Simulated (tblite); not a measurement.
# Run report: C3H13NO2Si3, frequency calculation

System: C3H13NO2Si3.
Method: GFN2-xTB harmonic vibrations, gas phase (tblite 0.8.0).

It belongs to a series of runs on one base structure; here: H on C replaced by OC2H5.

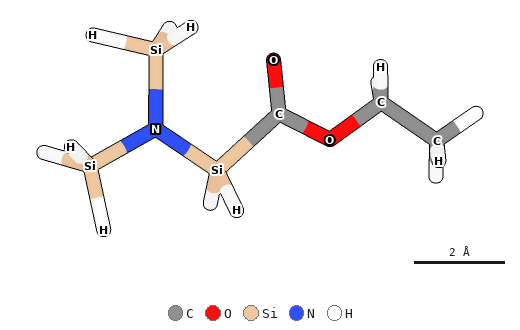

The structure (stick view, seen at a tilt). Bond lengths as drawn: C–C 1.52 Å, C–H 1.09 to 1.10 Å, C–O 1.21 to 1.44 Å, C–Si 1.90 Å, H–Si 1.46 to 1.47 Å and N–Si 1.72 to 1.77 Å.

### Results in brief

| quantity | value |
| --- | --- |
| outcome | converged |
| total energy | −799.3143 eV |
| zero-point energy | 93.6880 kcal/mol |
| hardware | 1 CPU thread, shared host |
| wall time | 2.1 s |
| peak memory | 0.18 GiB |

### Input
```
{"job": {"kind": "ir", "xc": "GFN2-xTB", "basis": "xTB"}, "charge": 0, "multiplicity": 1}
C      4.199760     0.293928     0.060079
C      2.899338     0.662611    -0.628322
O      1.859349    -0.193983    -0.131313
C      0.601294     0.197152    -0.281178
O      0.288422     1.234543    -0.824439
Si    -0.616863    -1.056695     0.464976
N     -2.172376    -0.382609     0.186754
Si    -2.412641     1.096301    -0.764611
Si    -3.572036    -1.201925     0.837368
H      5.000470     0.931525    -0.303772
H      4.104209     0.421966     1.135148
H      4.449403    -0.743614    -0.144612
H      2.971450     0.523741    -1.712841
H      2.616989     1.702586    -0.432315
H     -0.288364    -1.180369     1.889260
H     -0.400564    -2.337156    -0.219123
H     -1.909199     0.900870    -2.117610
H     -1.956088     2.252930    -0.006406
H     -3.880124     1.185672    -0.857950
H     -4.409685    -1.679761    -0.263172
H     -4.311991    -0.275707     1.693819
H     -3.071163    -2.332619     1.617840
```

The first line tells a small driver script what to run in tblite; the rest is the geometry in Å.

Launch command:
```bash
OMP_NUM_THREADS=1 python <driver script> task.json out
```

### Output
```
mode    cm-1     km/mol
  1       5.2      0.02
  2      25.5      0.00
  3      44.4      1.11
  4      55.8      3.44
  5      58.1      3.09
  6     121.2      3.71
  7     150.7     17.65
  8     186.8      0.21
  9     191.6      4.51
 10     212.1      0.55
 11     227.0      0.60
 12     285.5     14.93
 13     332.8      3.61
 14     364.5     14.71
 15     436.9     49.14
 16     469.4     22.76
 17     491.3      7.77
 18     534.6      6.83
 19     557.9      4.27
 20     570.3      1.27
 21     589.0    102.86
 22     592.0    144.92
 23     624.0      6.92
 24     708.0    157.87
 25     746.0    361.20
 26     773.3    100.63
 27     778.1    191.45
 28     784.4    199.41
 29     806.6    598.85
 30     817.7     11.74
 31     836.0    292.81
 32     851.5     59.34
 33     867.6    160.54
 34     895.1     11.52
 35     919.5    401.27
 36    1025.5    539.73
 37    1066.0     34.73
 38    1116.7     14.15
 39    1137.4     37.53
 40    1180.0    239.64
 41    1235.5      3.71
 42    1321.8      0.54
 43    1400.9      6.17
 44    1468.9      0.44
 45    1474.7      4.73
 46    1491.3      4.42
 47    1717.3    330.31
 48    2163.3    337.44
 49    2205.8    302.16
 50    2235.4     40.46
 51    2244.3    428.93
 52    2252.8    454.02
 53    2259.8    259.58
 54    2292.4    122.69
 55    2309.5    495.54
 56    2926.3     26.40
 57    2947.3     18.41
 58    3048.8     20.76
 59    3050.8     23.37
 60    3053.2     19.86
```

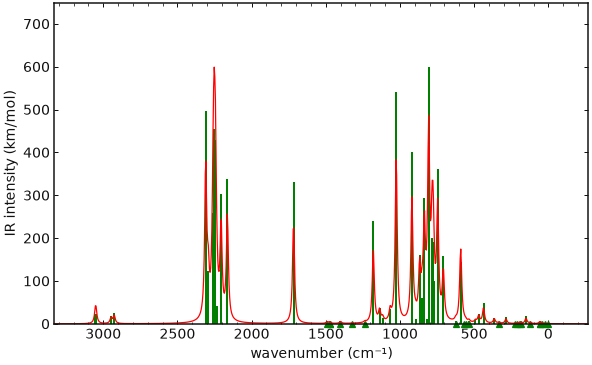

Harmonic infrared spectrum, unscaled: sticks (degenerate modes added up, dark ones marked on the axis) with a Lorentzian envelope of 16 cm⁻¹ full width, scaled to the tallest stick. 60 modes from 5 to 3053 cm⁻¹, none imaginary. The strongest line is at 807 cm⁻¹ (599 km/mol).

Hardware: one thread of Arm Neoverse N1. The machine was shared with other jobs.
